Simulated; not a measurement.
**Ta2C monolayer: phonon inputs changed**

Aim: a phonon run on Ta2C monolayer at the usual settings, then tests of other inputs against it.

Main program and level: unnamed code; DFT PBEsol, scalar-relativistic, plane waves, PAW; PAW set soft_1.

## (1) Starting point

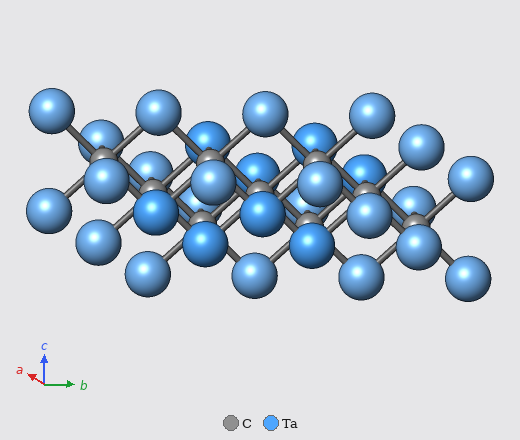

The starting structure, seen from a free direction (carbon grey, tantalum blue). 2×2×1 cells are drawn. Some periodic images of atoms are drawn too.

The cell holds 3 atoms: 1 C and 2 Ta. Cell: a = 3.058 Å, b = 3.058 Å, c = 28.600 Å, α = 90.0°, β = 90.0°, γ = 120.0°. It derives from Ta2C. Vacuum lies along c.

## (2) Modes at Γ

The cell comes from relaxations at this level that are not shown. The zone centre comes first: it holds the modes that light can see, as far as symmetry allows. No field response is asked, since the mesh shows no gap.

input.yaml reads:

```yaml
crystal:
  lattice:
    - [3.0577039365, 0.0, 0.0]
    - [-1.5288519683, 2.6480492863, 0.0]
    - [0.0, 0.0, 28.6]
  atoms:
    - { symbol: C, position: [0.0, 0.0, 0.3496503497] }
    - { symbol: Ta, position: [0.3333333333, 0.6666666667, 0.3917690468] }
    - { symbol: Ta, position: [0.6666666667, 0.3333333333, 0.3075316525] }
  periodic: [true, true, false]
kpoints:
  mp_grid: { grid: [18, 18, 1] }
hamiltonian:
  xc: pbesol
  pseudopotentials: { kind: paw, paw: { folder: soft_1 }, xc_functional: pbe }
scf:
  occupations: { method: methfessel_paxton, width: 0.2 }
output:
  eigenvalues: true
phonons:
  method: dfpt
```

Command:

```sh
dft run input.yaml --threads 4 --pin off --max-ram 16384MiB --backend cpu --events-out ev --progress --plain --runs-dir out
```

Numbers of over 12 decimals in the logs are rounded to 6 here.

Output:

```text
Warning: crystal.symmetry: narrowed to the stabiliser of the run's FFT grids — unitary ops 12 → 6. A phonons.method: dfpt run fills in the rows of the dynamical matrix that it does not solve by its symmetry operations, which is exact only for operations that map its FFT grids onto themselves: filled in by any other, the frequencies could depend on the order in which like atoms are typed, or, by more than the grids' own error, on where the crystal sits among the grids' points. Excluded: 6 operations. The run can therefore solve more perturbations, solve them on more k-points, or both, and cost more. [rest of the remark cut]
Engine: dft, aarch64-unknown-linux-gnu
Pseudopotentials: kind: paw
Pseudopotential: C, paw, valence charge 4, recommended cutoff 420 eV (normal), soft_1/C.paw
Pseudopotential: Ta, paw, valence charge 13, recommended cutoff 420 eV (normal), soft_1/Ta.paw
Functional definition: PBEsol
  exchange = pbesol_x
  correlation = pbesol_c
Crystal: 3 atoms, lattice volume = 231.573 Å³
Basis set: ecut = 420 eV, 4499 PW (Γ), exchange–correlation on 48×48×384 points (8 copies of the dense FFT grid, shifted against one another)
Bands: 19, of which v1, the nominal top of the filled ones, is band 15 counted from 1 (14 counted from 0)
Symmetry: 12 space group operations
k-points: 91 of 324 (irreducible under 2 space group operations, time reversal used)
Non-local potential: C, projectors of the file, l = 0: 2, l = 1: 2, l = 2: 1
Non-local potential: Ta, projectors of the file, l = 0: 3, l = 1: 2, l = 2: 2, l = 3: 1
PAW form: soft (Blöchl's): semilocal exchange-correlation on the pseudo side does not see the compensation charge
PAW frozen core: C, regenerated for the run's functional, and the local potential with it (the file was generated under x = pbe(κ = 0.804, μ = 0.219515), c = pbe(β = 0.066725))
PAW frozen core: Ta, regenerated for the run's functional, and the local potential with it (the file was generated under x = pbe(κ = 0.804, μ = 0.219515), c = pbe(β = 0.066725))
PAW one-centre angular grid: C, 110 points (default); XC on 64 Gauss nodes
PAW one-centre angular grid: Ta, 590 points (default); XC on 64 Gauss nodes
Initial density: superposition of atomic densities (neutral atoms: chi_scale 0, normalization atom)
Initial wavefunctions: pseudopotential atomic-orbital guess
Functional: x = pbesol(κ = 0.804, μ = 0.123457), c = pbesol(β = 0.046)
SCF iter   1: F=—  HF=-19864.203562 eV  |F-HF|=—  |Δ(HF+E_count)|=         —  Δρ=5.08e-2  dr2=1.82e1  ethr=3.10e-3  ⟨swp⟩=10.9  Hψ=14094  notcnv=0
preconditioner: auto → LDOS  [metal: Δε(μ)=0.007 eV  Ē_g=8.073 eV  σ=0.200 eV  W_gap=0.03  n_scr=16 (ndim 8)  ℏωp=9.1 eV  f_vac=0.738  D(μ)=2.41/eV (n_scr^D=12)  β→1.0]
SCF iter   2: F=—  HF=-19861.129135 eV  |F-HF|=—  |Δ(HF+E_count)|=    3.07e0  S|Δr|=    0.00e0  Δρ=2.87e-2  dr2=3.56e0  ethr=3.10e-3  ⟨swp⟩=5.9  Hψ=6842  notcnv=0  defer=3
SCF iter   3: F=—  HF=-19860.475309 eV  |F-HF|=—  |Δ(HF+E_count)|=   6.54e-1  S|Δr|=    0.00e0  Δρ=5.32e-3  dr2=2.21e-1  ethr=3.10e-3  ⟨swp⟩=3.1  Hψ=4775  notcnv=0
SCF iter   4: F=—  HF=-19860.437512 eV  |F-HF|=—  |Δ(HF+E_count)|=   3.78e-2  S|Δr|=    0.00e0  Δρ=1.91e-3  dr2=1.06e-2  ethr=7.35e-4  ⟨swp⟩=3.6  Hψ=4373  notcnv=0
SCF iter   5: F=—  HF=-19860.435519 eV  |F-HF|=—  |Δ(HF+E_count)|=   1.99e-3  S|Δr|=    0.00e0  Δρ=4.20e-4  dr2=8.76e-4  ethr=3.53e-5  ⟨swp⟩=4.5  Hψ=4292  notcnv=0
SCF iter   6: F=—  HF=-19860.435569 eV  |F-HF|=—  |Δ(HF+E_count)|=   4.98e-5  S|Δr|=    0.00e0  Δρ=1.46e-4  dr2=9.38e-5  ethr=2.92e-6  ⟨swp⟩=3.2  Hψ=3245  notcnv=0
SCF iter   7: F=—  HF=-19860.435584 eV  |F-HF|=—  |Δ(HF+E_count)|=   1.51e-5  S|Δr|=    0.00e0  Δρ=2.93e-5  dr2=2.86e-6  ethr=3.13e-7  ⟨swp⟩=3.6  Hψ=3663  notcnv=0
SCF iter   8: F=—  HF=-19860.435711 eV  |F-HF|=—  |Δ(HF+E_count)|=   1.27e-4  S|Δr|=    0.00e0  Δρ=1.03e-5  dr2=2.90e-7  ethr=9.54e-9  ⟨swp⟩=4.1  Hψ=4204  notcnv=0
SCF iter   9: F=—  HF=-19860.435711 eV  |F-HF|=—  |Δ(HF+E_count)|=   1.35e-7  S|Δr|=    0.00e0  Δρ=1.88e-6  dr2=6.16e-9  ethr=9.67e-10  ⟨swp⟩=3.5  Hψ=3420  notcnv=0
SCF iter  10: F=—  HF=-19860.435711 eV  |F-HF|=—  |Δ(HF+E_count)|=   3.33e-8  S|Δr|=    0.00e0  Δρ=3.26e-7  dr2=1.70e-10  ethr=2.05e-11  ⟨swp⟩=3.8  Hψ=4238  notcnv=0
SCF iter  11: F=—  HF=-19860.435711 eV  |F-HF|=—  |Δ(HF+E_count)|=   4.68e-9  S|Δr|=    0.00e0  Δρ=7.93e-8  dr2=1.05e-11  ethr=1.00e-12  ⟨swp⟩=4.2  Hψ=4544  notcnv=0
SCF iter  12: F=-19860.435711 eV  HF=-19860.435711 eV  |F-HF|=7.28e-12  |Δ(HF+E_count)|=  2.40e-10  S|Δr|=    0.00e0  Δρ=1.05e-8  dr2=3.28e-13  ethr=1.00e-12  ⟨swp⟩=15.6  Hψ=16018  notcnv=0
SCF 1 converged in 12 iterations: F = -19860.435711 eV  dr2 = 3.28e-13
  greatest PAW one-centre occupation: 0.999 electrons in one spin orbital (limit 2), on the Ta atom at site 2 (counted from 0), in its partial waves of l = 0
DFPT response loops at Γ: preconditioner auto → none (partly filled bands, converged f_vac=0.742); β = 0.50; Broyden in place of MSR1
SCF converged after 12 iterations
Stability not checked: this state was not tested for a lower state beside it, because cold or Methfessel-Paxton smearing, or corrected tetrahedra, fill the levels in a way that the test cannot read (fill_not_monotonic; see scf.lower_state_search)
Free energy (F): -19860.435711 eV
Harris-Foulkes:  -19860.435711 eV  (|F-HF|=7.28e-12)
Internal energy: -19860.434479 eV  (E = F + TS)
E sigma→0 (E₀):  -19860.435403 eV
Entropy (-TS):   -0.001232 eV (-0.411 meV/atom)
Fermi energy:    -4.866592 eV
--- Per-component energies (eV) ---
  E_band       = -896.292764
  E_kinetic    = 872.322913
  E_local      = -58977.634884  (includes V_loc(G=0)·N_el)
  E_nonlocal   = 6.622136
  E_hartree    = 28971.861735
  E_xc         = -683.456303
  E_vxc        = -523.531540  (∫ρ·V_xc dr)
  E_paw        = -16458.765261  (= ΣΔE_a)
  E_vpaw       = -217.794973  (= ΣTr[D̂ρ^β])
  E_aug_tail   = 0.000197  (compensation charges beyond the density's cutoff)
  E_ewald      = 26408.166461
  E_core_change = 0.448526  (= ΣΔE_core)
  E_smearing   = -0.001232  (= −TS)
  E_closure    = -0.000000  (closes the sum)
  Σ components = -19860.435711   (vs F -19860.435711, Δ=0.00e0)
--- Band table (eV; the first three rows and the last of 91) ---
  k-point 0: bands = [... 11 lower, -9.1309, -6.6092, -5.6793, -5.4599, -4.9352, -4.9352, -2.9928, -2.9928]
  k-point 1: bands = [... 11 lower, -9.1137, -6.5557, -5.7623, -5.3729, -5.0447, -4.8566, -3.1815, -3.0536]
  k-point 2: bands = [... 11 lower, -9.0713, -6.4635, -5.9740, -5.3812, -5.1104, -4.6296, -3.4135, -3.1260]
  k-point 90: bands = [... 11 lower, -9.4089, -6.7471, -5.9819, -5.4052, -4.2785, -2.7288, -2.3335, -1.0254]
--- Phonons (Γ-DFPT): 6 representative perturbations + reference, on 91 of 324 k-points (Σ response iterations 33) ---
  ASR residual: 2.217e-5 → 0.000e0 eV/Å²; symmetrization residual: 1.151e-5 eV/Å²
  The last average, over the group as it would stand without the narrowing to the FFT grids, took up to 6.787e-7 eV/Å² of the zone centre's force constants
  ASR residual per site (eV/Å²): 2.22e-5 1.08e-5 1.14e-5
  Γ frequencies (cm⁻¹): 0.00 0.00 0.00 124.80 124.80 203.79 618.70 681.09 681.09
  non-analytic LO–TO correction: not included (Born effective charges unavailable; polar crystals: no LO–TO splitting at Γ)
```

The job ended after 1.8 min (4 threads of Arm Neoverse V1, shared host; peak memory 1.5 GiB; 6.8 min of CPU time).

Numbers from this step:

```yaml
gap_on_the_k_mesh: 0 eV
sum_rule_residual_before_enforcement: 2.22e-5 eV/Å²
point_group: -3m
area_per_atom: 2.699 Å²
highest_optical_mode_at_the_zone_centre_no_lo_to_term: 681.1 cm⁻¹
lowest_optical_zone_centre_mode: 124.8 cm⁻¹
```

Patterns of degenerate modes are one choice out of their space. Modes at Γ, with each element's share of the kinetic energy:

```tsv
mode	frequency (cm⁻¹)	symmetry	C %	Ta %
1	0.0	acoustic	3	97
2	0.0	acoustic	3	97
3	0.0	acoustic	3	97
4	124.8	Eg	0	100
5	124.8	Eg	0	100
6	203.8	A1g	0	100
7	618.7	A2u	97	3
8	681.1	Eu	97	3
9	681.1	Eu	97	3
```

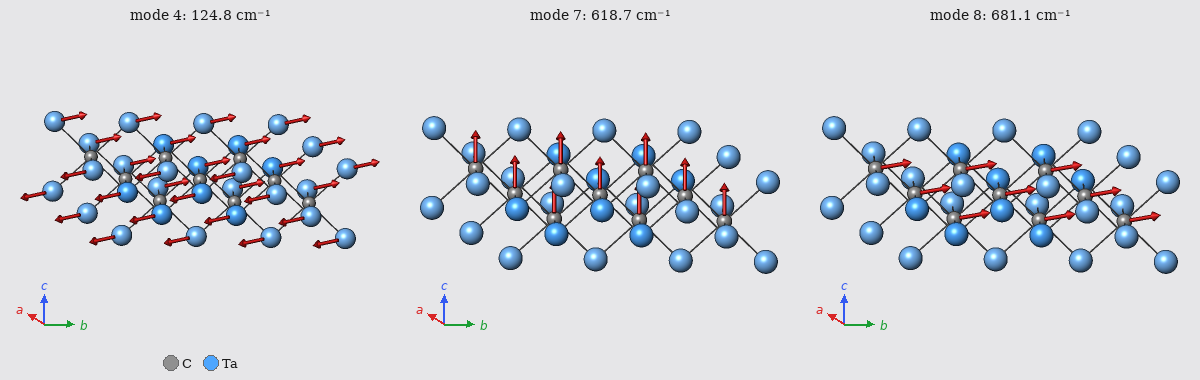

Displacement patterns of modes 4, 7 and 8 at Γ; arrows are exaggerated. 2×2×1 cells are drawn. Some periodic images of atoms are drawn too.

Before it was imposed, the acoustic sum rule was missed by 2.2e-5 eV/Å². Small misses are needed for a sound result but don't prove that mesh and cutoff are converged. The lowest optical mode is real, 125 cm⁻¹.

## (3) Phonons on a q mesh

Stability and thermal properties need the whole zone. Linear response on a 6×6×1 q mesh gives force constants as far as a supercell of that size would.

input.yaml, as its differences from that of step 2:

```diff
@@ -21 +21,10 @@
   method: dfpt
+  qmesh: [6, 6, 1]
+  temperatures: { t_max: 1000, t_step: 50 }
+  qpath:
+    path:
+      - [0.0, 0.0, 0.0]
+      - [0.5, 0.0, 0.0]
+      - [0.33333333, 0.33333333, 0.0]
+      - [0.0, 0.0, 0.0]
+    npoints: 10
```

Output:

```text
[...]
Crystal: 3 atoms, lattice volume = 231.573 Å³
Basis set: ecut = 420 eV, 4499 PW (Γ), exchange–correlation on 48×48×384 points (8 copies of the dense FFT grid, shifted against one another)
Bands: 19, of which v1, the nominal top of the filled ones, is band 15 counted from 1 (14 counted from 0)
Symmetry: 12 space group operations
k-points: 37 of 324 (irreducible under 6 space group operations, time reversal used)
[...]
SCF iter   1: F=—  HF=-19864.203565 eV  |F-HF|=—  |Δ(HF+E_count)|=         —  Δρ=5.08e-2  dr2=1.82e1  ethr=3.10e-3  ⟨swp⟩=10.8  Hψ=5728  notcnv=0
[...]
SCF iter  12: F=-19860.435711 eV  HF=-19860.435711 eV  |F-HF|=2.91e-11  |Δ(HF+E_count)|=  2.26e-10  S|Δr|=    0.00e0  Δρ=1.76e-8  dr2=7.23e-13  ethr=1.00e-12  ⟨swp⟩=16.0  Hψ=6484  notcnv=0
SCF 1 converged in 12 iterations: F = -19860.435711 eV  dr2 = 7.23e-13
[...]
phonons: the bands overlap, so this run is a metal and interpolates without the dipole-dipole term. If the crystal is really an insulator or semiconductor, its LO-TO splitting is missing
NSCF: frozen V_eff on 37 k-points
WARN: eigensolver did not converge (k=6): 1 band(s) unlocked after 2 eigensolves, warm-restarted (20 sweeps on the last) at ethr=1.20e-12 eV (storage-precision floor; scheduled 1.00e-12 eV) (lowest unlocked band 18, counted from 0; max residual 1.26e-5 eV among the unlocked bands, 1.26e-5 eV over every band; other slots of this pass that fall short are told together in one closing line; warning suppressed until the next SCF loop or pass starts)
WARN: eigensolver did not converge in 12 slots of this pass, the one above among them; of largest residual over every band (k=33): 1 band(s) unlocked (lowest unlocked band 18, counted from 0; max residual 8.55e-4 eV among the unlocked bands, 8.55e-4 eV over every band); of lowest unlocked band (k=6): band 18
[...]
DFPT response loops at q = (0, 0, 0) (fractional): preconditioner auto → none (partly filled bands, converged f_vac=0.742); β = 0.50; Broyden in place of MSR1
[...]
SCF converged after 12 iterations
[...]
Free energy (F): -19860.435711 eV
[...]
Internal energy: -19860.434479 eV  (E = F + TS)
E sigma→0 (E₀):  -19860.435403 eV
Entropy (-TS):   -0.001232 eV (-0.411 meV/atom)
Fermi energy:    -4.866592 eV
[...]
--- Band table (eV; the first three rows and the last of 37) ---
  k-point 0: bands = [... 11 lower, -9.1309, -6.6092, -5.6793, -5.4599, -4.9352, -4.9352, -2.9928, -2.9928]
  k-point 1: bands = [... 11 lower, -9.1137, -6.5557, -5.7623, -5.3729, -5.0447, -4.8566, -3.1815, -3.0536]
  k-point 2: bands = [... 11 lower, -9.0713, -6.4635, -5.9740, -5.3812, -5.1104, -4.6296, -3.4135, -3.1260]
  k-point 36: bands = [... 11 lower, -9.1387, -5.8535, -5.7216, -5.7216, -4.3198, -2.3183, -2.3183, -1.2645]
--- Phonons (Γ-DFPT): 6 representative perturbations + reference (Σ response iterations 33) ---
  ASR residual: 3.401e-5 → 0.000e0 eV/Å²; symmetrization residual: 4.045e-6 eV/Å²
[...]
ASR residual per site (eV/Å²): 3.40e-5 9.03e-6 1.37e-5
  Γ frequencies (cm⁻¹): 0.00 0.00 0.00 124.80 124.80 203.79 618.70 681.09 681.09
--- Phonons (arbitrary-q DFPT): 7 irreducible q on the 6×6×1 mesh ---
  q = [0.0000, 0.0000, 0.0000] (star 1, of the zone-centre solve; hermiticity 4.08e-7, symmetrization 3.56e-11, taken by the last average 1.17e-7): -0.00 0.00 0.00 124.80 124.80 203.79 618.70 681.09 681.09
  q = [0.0000, 0.1667, 0.0000] (star 6, 9 solved perturbations on 171 of 324 k-point pairs; hermiticity 4.83e-7, symmetrization 2.59e-10, taken by the last average 1.11e-7): 34.94 59.66 106.24 126.75 133.69 197.69 631.87 681.92 698.73
[...]
q = [0.1667, 0.1667, 0.0000] (star 6, 6 solved perturbations in 1485 linear systems a pass and spin channel, the states on 324 of 324 k-point pairs; hermiticity 3.22e-7, symmetrization 1.84e-10, taken by the last average 1.09e-7): 75.76 109.03 129.64 150.24 150.55 194.61 634.16 690.71 703.54
[...]
sum rule: each row above includes the acoustic sum rule's correction from the zone centre's row sums; it moved no ω² by more than (0.88 cm⁻¹)²
  mesh force constants: q→R imaginary residual 2.15e-18; ASR residual 3.401e-5 → 0.000e0 eV/Å²; symmetrization residual 1.421e-14 eV/Å²
  interpolated dispersion: 31 rows × 9 modes
  density of states and harmonic sums: on the 24×24×1 q-mesh, interpolated from the force constants of a 6×6×1 supercell (no non-analytic term)
  largest difference from the sums on the solved wave vectors: F 2.71e-2 eV, S 3.38e-5 and C_V 6.73e-6 eV/K
  zero-point energy: 0.177884 eV/cell   skipped modes (ω ≤ 0): 3   left out of the sums: 5.79e-4 of the cell's modes: C_V's classical limit lies that fraction below 3 k_B per atom; for a crystal, a wire or a layer, F and S can be off by more, and a phonons.interpolated_qmesh denser along its periods is the remedy for the sampling
```

Run time: 25 min. Hardware: 4 threads; peak memory 3.2 GiB; 1.7 h of CPU time.

This step gave:

```
sum-rule residual before enforcement                       : 3.40e-5 eV/Å²
lowest frequency on the path                               : 0 cm⁻¹
highest frequency on the path or at a solved wavevector    : 720.7 cm⁻¹
mean frequency                                             : 319 cm⁻¹
lowest mode on the q mesh (acoustic modes at Γ apart)      : 34.94 cm⁻¹
zero-point energy per atom                                 : 59.29 meV
heat capacity at 300 K                                     : 19.65 J/(mol atoms K)
vibrational entropy at 300 K                               : 26.21 J/(mol atoms K)
edges of the widest gap between branches, on path and mesh : 203.8, 613.9 cm⁻¹
```

Frequencies (cm⁻¹) solved at each irreducible wavevector; negative means imaginary. Frequencies by wavevector, by row:

```tsv
q in reciprocal lattice units	star	mode 1	mode 2	mode 3	mode 4	mode 5	mode 6	mode 7	mode 8	mode 9
0 0 0	1	0	0	0	124.8	124.8	203.8	618.7	681.1	681.1
0 0.1667 0	6	34.9	59.7	106.2	126.8	133.7	197.7	631.9	681.9	698.7
0 0.3333 0	6	95.9	119.2	139.3	143.5	164.7	195.2	625.1	682.7	716.3
0 -0.5 0	3	117.1	144.6	147.3	149.2	173.7	198.2	613.9	704.7	720.6
0.1667 0.1667 0	6	75.8	109	129.6	150.2	150.6	194.6	634.2	690.7	703.5
0.1667 0.3333 0	12	113	137.1	142.1	158.3	171.7	195.1	633.1	701.8	717.2
0.3333 0.3333 0	2	109.2	138.7	138.7	169.8	169.8	186.7	652.9	700.9	700.9
```

Symmetry leaves 7 wavevectors to solve. The lowest mode among them, the acoustic zeros apart, lies at q = (0, 0.167, 0) and is real, 34.9 cm⁻¹.

## (4) Test: another q mesh

The change under test: another q mesh. The response couples k to k + q. Against the base run the input also has a cap on SCF iterations.

This step: DFT PBEsol, scalar-relativistic, plane waves, PAW.

input.yaml, as its differences from that of step 3:

```diff
@@ -17,2 +17,3 @@
   occupations: { method: methfessel_paxton, width: 0.2 }
+  max_iter: 80
 output:
@@ -21,3 +22,3 @@
   method: dfpt
-  qmesh: [6, 6, 1]
+  qmesh: [5, 5, 3]
   temperatures: { t_max: 1000, t_step: 50 }
```

Output:

```text
Error: invalid value for `phonons.qmesh`: entry 3 is 3, along the vector that a slab does not repeat; type 1
```

Wall time 0.15 s (4 threads); peak memory 0.096 GiB.

The program refused the input before any cycle.

The program's message: “Error: invalid value for `phonons.qmesh`: entry 3 is 3, along the vector that a slab does not repeat; type 1”

The fault put into the input: a q mesh that the k mesh doesn't hold.

(Part 1 of 2 ends here.)

[Logs are printed without paths, hosts, clocks, repeated set-up lines and the standing remarks that a program may print on its own settings, such as how far it seeks lower states.]

[Hosts, paths, dates, database ids (printed as entryN), source tags and the programs' standing remarks are cut or masked in the printed files.]
